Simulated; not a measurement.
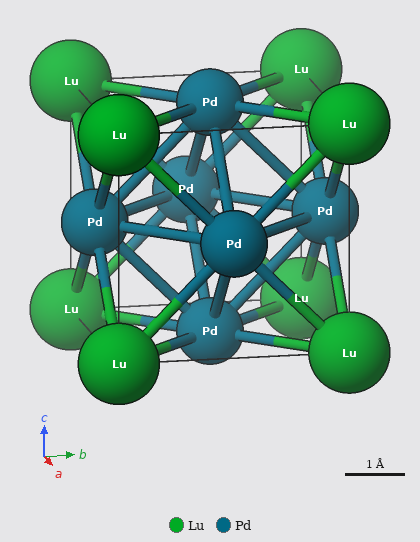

The structure (ball-and-stick view of the cell of the calculation, seen slightly off an axis). Near neighbours in the crystal (not all of them lie inside the picture): Lu has 12 Pd at 2.85 Å; Pd has 4 Lu at 2.85 Å and 8 Pd at 2.85 Å.

LuPd3: band-structure calculation (part 1 of 2)

- system: LuPd3 (Pm-3m, 4 atoms in the cell)
- method: DFT PBE, spin-orbit coupling, plane waves, PAW

It belongs to a series of runs on one base structure; here: spin-orbit coupling: bands, spin texture, Fermi surface.

**Input file**
```yaml
crystal:
  lattice:
    - [4.02899761, 0.0, 0.0]
    - [0.0, 4.02899761, 0.0]
    - [0.0, 0.0, 4.02899761]
  atoms:
    - { symbol: Lu, position: [0.0, 0.0, 0.0] }
    - { symbol: Pd, position: [0.0, 0.5, 0.5] }
    - { symbol: Pd, position: [0.5, 0.5, 0.0] }
    - { symbol: Pd, position: [0.5, 0.0, 0.5] }
basis:
  ecutwfc: 420
  ecutrho_ratio: 4
kpoints:
  mp_grid: { grid: [6, 6, 6] }
  band_path:
    path:
      - [[0.0, 0.0, 0.0], [0.0, 0.5, 0.0], [0.5, 0.5, 0.0], [0.0, 0.0, 0.0], [0.5, 0.5, 0.5], [0.0, 0.5, 0.0]]
      - [[0.5, 0.5, 0.5], [0.5, 0.5, 0.0]]
    npoints: 10
hamiltonian:
  xc: pbe
scf:
  occupations: { method: gaussian, width: 0.05 }
output:
  forces: true
  stress: true
  eigenvalues: true
  populations: true
  hubbard: { sites: [{ species: Lu, l: f }] }
  eigenstates:
    nscf_kmesh: { grid: [10, 10, 10] }
    de_dk: true
    e_range: [-2.5, 2.5]
  write_density: true
  write_potential: true
  elf: true
  volumetric_format: npy
magnetization:
  noncollinear: true
  spin_orbit: true
```

Machine: 8 threads of Intel Xeon (Granite Rapids), 64 GiB of memory available, shared host.

Launch command:
```bash
dft run input.yaml --threads 8 --pin off --max-ram 15360MiB --backend cpu --events-out ev --progress --plain --runs-dir out
```

**What the program printed**
```
Lu: projections on atomic orbitals take those of the free atom [Kr 4d10] 4f14 5s2 5p6 5d1 6s2, of charge +0.00 (hamiltonian.pseudopotentials.projection_atoms); the dataset's partial waves leave at most 6.8e-7 of an orbital's norm unspanned inside its sphere
Engine: dft, x86_64-unknown-linux-gnu
Pseudopotentials: kind: paw_fr
Pseudopotential: Lu, paw_fr, valence charge 25, recommended cutoff 420 eV (normal), Lu.paw#standard-fr
Pseudopotential: Pd, paw_fr, valence charge 18, recommended cutoff 420 eV (normal), Pd.paw#standard-fr
Functional definition: PBE
  parameter kappa = 0.804
  parameter beta = 0.06672455060314922
  exchange = pbe_x(kappa = kappa, mu = beta*pi^2/3)
  correlation = pbe_c(beta = beta)
non-collinear run that drives no moment, with spin-orbit: no starting moment large enough to seed its density (crystal.atoms[].spin), no starting occupations that ask for one, no magnetisation constraint and no magnetic field, so the semilocal B_xc is pinned to zero
Crystal: 4 atoms, lattice volume = 65.402 Å³
Basis set: ecut = 420 eV, 1309 PW (Γ), exchange–correlation on 54×54×54 points (8 copies of the dense FFT grid, shifted against one another)
Bands: 96, of which v1, the nominal top of the filled ones, is band 79 counted from 1 (78 counted from 0)
Symmetry: 48 space group operations + 48 with time reversal
Magnetic group: BNS 221.93 (UNI 1595), of the structure as read, at distance tolerance 4.0e-5 Å
k-points: 20 of 216
Projection manifold: j_resolved (fully-relativistic pseudo-atomic orbitals)
Non-local potential: Lu, projectors of the file, l = 0: 3, l = 1: 4, l = 2: 4, l = 3: 6
Non-local potential: Pd, projectors of the file, l = 0: 2, l = 1: 4, l = 2: 4, l = 3: 2
PAW form: soft (Blöchl's): semilocal exchange-correlation on the pseudo side does not see the compensation charge
PAW one-centre angular grid: Lu, 590 points (default); XC on 64 Gauss nodes
PAW one-centre angular grid: Pd, 590 points (default); XC on 64 Gauss nodes
Initial density: superposition of atomic densities (chi_scale 0.1, normalization cell, long waves kept (reshape's long-wave potential 0.00 eV rms))
Initial wavefunctions: pseudopotential atomic-orbital guess
Functional: x = pbe(κ = 0.804, μ = 0.2195149727645171), c = pbe(β = 0.06672455060314922)
SCF iter   1: F=—  HF=-35703.401106 eV  |F-HF|=—  |Δ(HF+E_count)|=         —  Δρ=4.28e-1  dr2=2.25e2  dr2_m=0.00e0 (ungated)  ethr=3.10e-3  |M|=0.00e0 ∫|m|=0.00e0 μB  |m|>n=0.0e0 m-floor=0.0e0 τ_xc=0.0e0  β_m=0.30  ⟨swp⟩=8.3  Hψ=5233  notcnv=0  defer=14
preconditioner: auto → Kerker (q_TF=auto, 2.816 Å⁻¹)  [metal: Δε(μ)=0.022 eV  Ē_g=11.042 eV  σ=0.050 eV  W_gap=0.24  n_scr=26 (ndim 8)  ℏωp=32.8 eV  f_vac=0.000  D(μ)=5.23/eV (n_scr^D=56)]
spin=Noncollinear: Kerker preconditioning applied to the charge; magnetization (m_x, m_y, m_z) channels mix plain (no charge-response kernel on spin).
SCF iter   2: F=—  HF=-35679.807934 eV  |F-HF|=—  |Δ(HF+E_count)|=    2.36e1  Δρ=9.80e-2  dr2=1.14e1  dr2_m=0.00e0 (ungated)  ethr=3.10e-3  |M|=0.00e0 ∫|m|=0.00e0 μB  |m|>n=0.0e0 m-floor=0.0e0 τ_xc=0.0e0  β_m=0.33  ⟨swp⟩=4.7  Hψ=2671  notcnv=0  defer=168
SCF iter   3: F=—  HF=-35677.909851 eV  |F-HF|=—  |Δ(HF+E_count)|=    1.90e0  Δρ=4.85e-2  dr2=1.97e0  dr2_m=0.00e0 (ungated)  ethr=3.10e-3  |M|=0.00e0 ∫|m|=0.00e0 μB  |m|>n=0.0e0 m-floor=0.0e0 τ_xc=0.0e0  β_m=0.35  ⟨swp⟩=2.9  Hψ=1940  notcnv=0  defer=192
SCF iter   4: F=—  HF=-35677.707859 eV  |F-HF|=—  |Δ(HF+E_count)|=   2.02e-1  Δρ=3.12e-2  dr2=6.62e-1  dr2_m=0.00e0 (ungated)  ethr=2.49e-3  |M|=0.00e0 ∫|m|=0.00e0 μB  |m|>n=0.0e0 m-floor=0.0e0 τ_xc=0.0e0  β_m=0.63  ⟨swp⟩=2.7  Hψ=1299  notcnv=0  defer=184
SCF iter   5: F=—  HF=-35677.729379 eV  |F-HF|=—  |Δ(HF+E_count)|=   2.15e-2  Δρ=1.09e-2  dr2=4.41e-2  dr2_m=0.00e0 (ungated)  ethr=8.38e-4  |M|=0.00e0 ∫|m|=0.00e0 μB  |m|>n=0.0e0 m-floor=0.0e0 τ_xc=0.0e0  β_m=0.75  ⟨swp⟩=3.8  Hψ=2043  notcnv=0  defer=186
SCF iter   6: F=—  HF=-35677.736746 eV  |F-HF|=—  |Δ(HF+E_count)|=   7.37e-3  Δρ=4.40e-3  dr2=9.96e-3  dr2_m=0.00e0 (ungated)  ethr=5.58e-5  |M|=0.00e0 ∫|m|=0.00e0 μB  |m|>n=0.0e0 m-floor=0.0e0 τ_xc=0.0e0  β_m=0.88  ⟨swp⟩=2.8  Hψ=2160  notcnv=0  defer=186
SCF iter   7: F=—  HF=-35677.727119 eV  |F-HF|=—  |Δ(HF+E_count)|=   9.63e-3  Δρ=1.16e-3  dr2=1.37e-3  dr2_m=0.00e0 (ungated)  ethr=1.26e-5  |M|=0.00e0 ∫|m|=0.00e0 μB  |m|>n=0.0e0 m-floor=0.0e0 τ_xc=0.0e0  β_m=0.94  ⟨swp⟩=3.0  Hψ=1915  notcnv=0  defer=186
SCF iter   8: F=—  HF=-35677.726975 eV  |F-HF|=—  |Δ(HF+E_count)|=   1.44e-4  Δρ=5.12e-4  dr2=2.94e-4  dr2_m=0.00e0 (ungated)  ethr=1.73e-6  |M|=0.00e0 ∫|m|=0.00e0 μB  |m|>n=0.0e0 m-floor=0.0e0 τ_xc=0.0e0  β_m=0.97  ⟨swp⟩=2.9  Hψ=1834  notcnv=0  defer=186
SCF iter   9: F=—  HF=-35677.726932 eV  |F-HF|=—  |Δ(HF+E_count)|=   4.27e-5  Δρ=2.00e-4  dr2=6.82e-5  dr2_m=0.00e0 (ungated)  ethr=3.72e-7  |M|=0.00e0 ∫|m|=0.00e0 μB  |m|>n=0.0e0 m-floor=0.0e0 τ_xc=0.0e0  β_m=0.98  ⟨swp⟩=2.1  Hψ=1624  notcnv=0  defer=186
SCF iter  10: F=—  HF=-35677.726921 eV  |F-HF|=—  |Δ(HF+E_count)|=   1.10e-5  Δρ=7.23e-5  dr2=1.87e-6  dr2_m=0.00e0 (ungated)  ethr=8.64e-8  |M|=0.00e0 ∫|m|=0.00e0 μB  |m|>n=0.0e0 m-floor=0.0e0 τ_xc=0.0e0  β_m=0.99  ⟨swp⟩=2.0  Hψ=1557  notcnv=0  defer=186
SCF iter  11: F=—  HF=-35677.726909 eV  |F-HF|=—  |Δ(HF+E_count)|=   1.26e-5  Δρ=2.06e-5  dr2=2.53e-7  dr2_m=0.00e0 (ungated)  ethr=2.37e-9  |M|=0.00e0 ∫|m|=0.00e0 μB  |m|>n=0.0e0 m-floor=0.0e0 τ_xc=0.0e0  β_m=0.97  ⟨swp⟩=3.0  Hψ=1922  notcnv=0  defer=186
SCF iter  12: F=—  HF=-35677.726909 eV  |F-HF|=—  |Δ(HF+E_count)|=   3.92e-8  Δρ=5.82e-6  dr2=2.37e-8  dr2_m=0.00e0 (ungated)  ethr=3.20e-10  |M|=0.00e0 ∫|m|=0.00e0 μB  |m|>n=0.0e0 m-floor=0.0e0 τ_xc=0.0e0  β_m=0.99  ⟨swp⟩=2.5  Hψ=1549  notcnv=0  defer=186
SCF iter  13: F=—  HF=-35677.726909 eV  |F-HF|=—  |Δ(HF+E_count)|=   1.26e-9  Δρ=1.18e-6  dr2=8.64e-10  dr2_m=0.00e0 (ungated)  ethr=3.00e-11  |M|=0.00e0 ∫|m|=0.00e0 μB  |m|>n=0.0e0 m-floor=0.0e0 τ_xc=0.0e0  β_m=0.99  ⟨swp⟩=2.1  Hψ=1499  notcnv=0  defer=186
SCF iter  14: F=—  HF=-35677.726909 eV  |F-HF|=—  |Δ(HF+E_count)|=  1.31e-10  Δρ=3.08e-7  dr2=6.35e-11  dr2_m=0.00e0 (ungated)  ethr=1.09e-12  |M|=0.00e0 ∫|m|=0.00e0 μB  |m|>n=0.0e0 m-floor=0.0e0 τ_xc=0.0e0  β_m=1.00  ⟨swp⟩=3.0  Hψ=1949  notcnv=0  defer=186
SCF iter  15: F=—  HF=-35677.726909 eV  |F-HF|=—  |Δ(HF+E_count)|=  2.18e-11  Δρ=9.42e-8  dr2=5.74e-12  dr2_m=0.00e0 (ungated)  ethr=1.00e-12  |M|=0.00e0 ∫|m|=0.00e0 μB  |m|>n=0.0e0 m-floor=0.0e0 τ_xc=0.0e0  β_m=1.00  ⟨swp⟩=16.4  Hψ=7537  notcnv=0
SCF iter  16: F=-35677.726909 eV  HF=-35677.726909 eV  |F-HF|=1.46e-11  |Δ(HF+E_count)|=    0.00e0  Δρ=1.30e-8  dr2=1.31e-13  dr2_m=0.00e0 (ungated)  ethr=1.00e-12  |M|=0.00e0 ∫|m|=0.00e0 μB  |m|>n=0.0e0 m-floor=0.0e0 τ_xc=0.0e0  ⟨swp⟩=6.6  Hψ=4596  notcnv=0
SCF 1 converged in 16 iterations: F = -35677.726909 eV  dr2 = 1.31e-13
  greatest PAW one-centre occupation: 0.999 electrons in one spin orbital (limit 2), on the Pd atom at site 2 (counted from 0), in its partial waves of l = 0
```

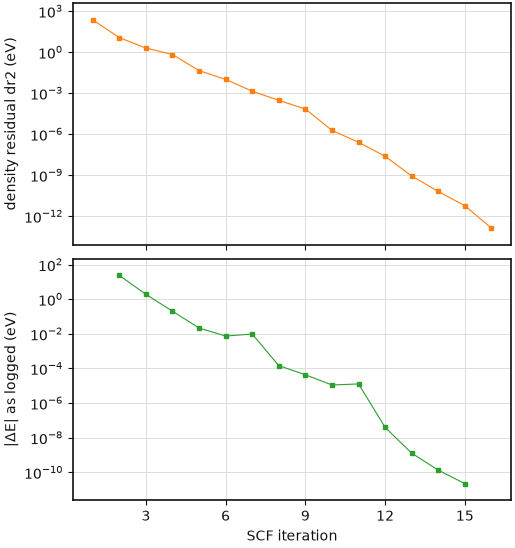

Convergence of the self-consistent field: density residual dr2 and size of the energy change against the SCF iteration. The residual falls at every step.

```
NSCF: frozen V_eff on 62 k-points
NSCF: frozen V_eff on 56 k-points
SCF converged after 16 iterations
Magnetization: |M| = 0.0000 μB,  M = (+0.0000, +0.0000, +0.0000) μB
Absolute magnetization: 0.0000 μB (∫|m|)
  site 0: m = (+0.0000, +0.0000, +0.0000) μB, |m| = 0.0000 μB  (R = 1.18 Å)
  site 1: m = (+0.0000, +0.0000, +0.0000) μB, |m| = 0.0000 μB  (R = 1.18 Å)
  site 2: m = (+0.0000, +0.0000, +0.0000) μB, |m| = 0.0000 μB  (R = 1.18 Å)
  site 3: m = (+0.0000, +0.0000, +0.0000) μB, |m| = 0.0000 μB  (R = 1.18 Å)
Free energy (F): -35677.726909 eV
Harris-Foulkes:  -35677.726909 eV  (|F-HF|=1.46e-11)
Internal energy: -35677.722538 eV  (E = F + TS)
E sigma→0 (E₀):  -35677.724724 eV
Entropy (-TS):   -0.004370 eV (-1.093 meV/atom)
Fermi energy:    19.524259 eV
--- Per-component energies (eV) ---
  E_band       = -264.932828
  E_kinetic    = 1970.334201
  E_local      = -11205.175699  (includes V_loc(G=0)·N_el)
  E_nonlocal   = 1222.394223
  E_hartree    = 4642.870662
  E_xc         = -728.610259
  E_vxc        = -899.128456  (∫ρ·V_xc dr)
  E_paw        = -18648.092828  (= ΣΔE_a)
  E_vpaw       = -639.098993  (= ΣTr[D̂ρ^β])
  E_aug_tail   = 0.000562  (compensation charges beyond the density's cutoff)
  E_ewald      = -12931.443401
  E_smearing   = -0.004370  (= −TS)
  E_closure    = -0.000000  (closes the sum)
  Σ components = -35677.726909   (vs F -35677.726909, Δ=0.00e0)
--- Forces (eV/Å), atoms counted from 1 ---
  atom   1  Lu     0.00000000    -0.00000000     0.00000000
  atom   2  Pd    -0.00000000    -0.00000000     0.00000000
  atom   3  Pd     0.00000000    -0.00000000     0.00000000
  atom   4  Pd     0.00000000    -0.00000000     0.00000000
  max |Σ_I F_I| component: 6.84e-29 eV/Å
--- Stress (GPa, compression-positive) ---
        6.338174       0.000000      -0.000000
        0.000000       6.338174       0.000000
       -0.000000       0.000000       6.338174
  P = ⅓ Tr σ = 6.3382 GPa (63.382 kbar)
--- Band table (eV; the first three rows and the last of 20) ---
  k-point 0: bands = ["-64.4353", "-64.4353", "-64.4010", "-64.4010", "-64.4010", "-64.4010", "-35.5778", "-35.5778", "-33.2873", "-33.2873", "-33.2873", "-33.2873", "-33.1898", "-33.1898", "-28.8636", "-28.8636", "-28.8636", "-28.8636", "-28.8457", "-28.8457", "-28.8133", "-28.8133", "-28.6624", "-28.6624", "-28.6624", "-28.6624", "-11.3206", "-11.3206", "-4.5129", "-4.5129", "-4.5129", "-4.5129", "12.6844", "12.6844", "14.6515", "14.6515", "14.6515", "14.6515", "14.7716", "14.7716", "14.8161", "14.8161", "14.8176", "14.8176", "14.8176", "14.8176", "15.0371", "15.0371", "15.0908", "15.0908", "15.0908", "15.0908", "16.3273", "16.3273", "16.3273", "16.3273", "16.3353", "16.3353", "16.3363", "16.3363", "17.1365", "17.1365", "17.1365", "17.1365", "17.3959", "17.3959", "18.5765", "18.5765", "18.5765", "18.5765", "19.1182", "19.1182", "19.4491", "19.4491", "19.6247", "19.6247", "19.6247", "19.6247", "22.8773", "22.8773", "23.1991", "23.1991", "23.1991", "23.1991", "23.6384", "23.6384", "23.6384", "23.6384", "26.1151", "26.1151", "26.1151", "26.1151", "26.3704", "26.3704", "30.7484", "30.7484"]
```

Cost: the PBE single point with spin-orbit coupling behind this (4 atoms in its input) took 20 s of wall time on 8 threads of Intel Xeon 6975P-C (Granite Rapids). The machine was shared with other jobs. The program was a development build.
